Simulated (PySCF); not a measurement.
# One shape, several levels: CH2Se (methaneselone)

Wanted: a comparison of 6 runs (HF/3-21G, B3LYP/6-31G*, B2PLYP/def2-TZVPP, M06-L/def2-TZVPP, PBE0/def2-TZVPP, TPSS/def2-TZVPP) of CH2Se (methaneselone). 

Program for the calculation: PySCF 2.14.0.

1 further run of the same task is left out (set aside as unsound or not needed).

## 1. The molecule

CH2Se: 4 atoms, total charge 0, spin state singlet. As SMILES, `C=[Se]`. One bond was lengthened or shortened from a relaxed shape.

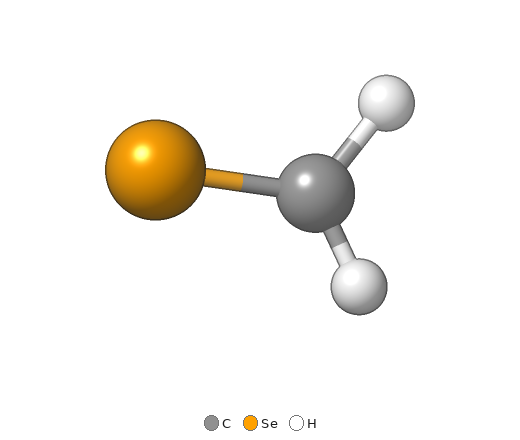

The structure, seen from a chosen angle (carbon grey, selenium orange, hydrogen white).

## 2. The energy at HF/3-21G (run 1)

File start.xyz:

```xyz
4
CH2Se
C     -0.060894     0.120477    -0.070371
Se     1.452656     0.441287     0.726989
H     -0.586530    -1.013730    -0.053570
H     -0.599594     0.895687    -0.609601
```

File job.py:

```python
from pyscf import gto, scf

mol = gto.Mole()
mol.atom = 'start.xyz'
mol.verbose = 3
mol.max_memory = 1860
mol.charge = 0
mol.basis = '3-21g'
mol.build()

myscf = scf.RHF(mol)
myscf.conv_tol = 1e-10
myscf.kernel()
if not myscf.converged:
    myscf = myscf.newton().run(myscf.mo_coeff, myscf.mo_occ)

energy = myscf.e_tot
print('E = %.10f Eh' % energy)
```

Launch:

```
OMP_NUM_THREADS=1 python job.py
```

The log of the run:

```text
converged SCF energy = -2427.23387592062
E = -2427.2338759206 Eh
```

Wall time 0.66 s (1 thread of Arm Neoverse V2, shared host); peak memory 0.098 GiB.

## 3. The energy at B3LYP/6-31G(d) (spherical functions) (run 2)

File run.py:

```python
from pyscf import gto, dft

mol = gto.Mole()
mol.atom = '''
C       -0.060894       0.120477      -0.070371
Se       1.452656       0.441287       0.726989
H       -0.586530      -1.013730      -0.053570
H       -0.599594       0.895687      -0.609601
'''
mol.verbose = 3
mol.max_memory = 1860
mol.spin = 0
mol.basis = '6-31g*'
mol.build()

calc0 = dft.RKS(mol, xc='b3lyp')
calc0.grids.level = 5
calc0.conv_tol = 1e-10
calc0.kernel()
if not calc0.converged:
    calc0 = calc0.newton().run(calc0.mo_coeff, calc0.mo_occ)

e_final = calc0.e_tot
print(f'total energy: {e_final:.8f} hartree')
```

Launch:

```
OMP_NUM_THREADS=1 python run.py
```

The log of the run:

```text
converged SCF energy = -2440.54234369906
total energy: -2440.54234370 hartree
```

It took 5.1 s on 1 thread of Arm Neoverse V2, shared host; peak memory 0.28 GiB.

Runs 3 to 5 aren't shown in full; the table further down has their settings and results.

## 4. The energy at TPSS/def2-TZVPP (run 6)

File geometry.xyz:

```xyz
4
CH2Se
C     -0.060894     0.120477    -0.070371
Se     1.452656     0.441287     0.726989
H     -0.586530    -1.013730    -0.053570
H     -0.599594     0.895687    -0.609601
```

File run.py:

```python
from pyscf import gto, dft

system = gto.M(
    atom='geometry.xyz',
    basis='def2-tzvpp',
    charge=0,
    max_memory=1860,
    verbose=3,
)

myscf = dft.RKS(system, xc='tpss')
myscf.conv_tol = 1e-10
myscf.grids.level = 5
myscf.kernel()
if not myscf.converged:
    myscf = myscf.newton().run(myscf.mo_coeff, myscf.mo_occ)

etot = myscf.e_tot
print(f'total energy: {etot:.8f} hartree')
```

Launch:

```
OMP_NUM_THREADS=1 python run.py
```

The log of the run:

```text
converged SCF energy = -2440.76344425727
total energy: -2440.76344426 hartree
```

Run time: 23 s. Hardware: 1 thread of Arm Neoverse V2, shared host; peak memory 0.58 GiB.

## 5. The series

```tsv
run	level	integration grid	frozen core orbitals	energy (Eh)	dipole moment (D)	HOMO energy (eV)	LUMO energy (eV)	wall time
1	HF/3-21G	–	–	-2427.233876	1.72	-8.73	1.19	0.66 s
2	B3LYP/6-31G* (spherical functions)	5	–	-2440.542344	1.62	-6.07	-2.74	5.1 s
3	B2PLYP/def2-TZVPP	5	10	-2440.407761	1.59	-7.36	-1.42	14 s
4	M06-L/def2-TZVPP	5	–	-2440.738688	1.23	-5.42	-3.36	23 s
5	PBE0/def2-TZVPP	5	–	-2440.485007	1.45	-6.44	-2.77	12 s
6	TPSS/def2-TZVPP	5	–	-2440.763444	1.42	-5.39	-3.58	23 s
```

## 6. What came out

```
            quantity           value
 run 6: total energy  -2440.76344 Eh
run 6: dipole moment          1.42 D
  run 6: HOMO energy        -5.39 eV
  run 6: LUMO energy        -3.58 eV
run 6: HOMO–LUMO gap         1.82 eV
```

In words: The dipole moment (its size) runs from 1.23 D (M06-L/def2-TZVPP) to 1.72 D (HF/3-21G). The two ends differ in method and basis. The HOMO–LUMO gap runs from 1.82 eV (TPSS/def2-TZVPP) to 9.92 eV (HF/3-21G). Totals of different functionals can't be ranked against each other. All runs together took 78 s, the longest 23 s.
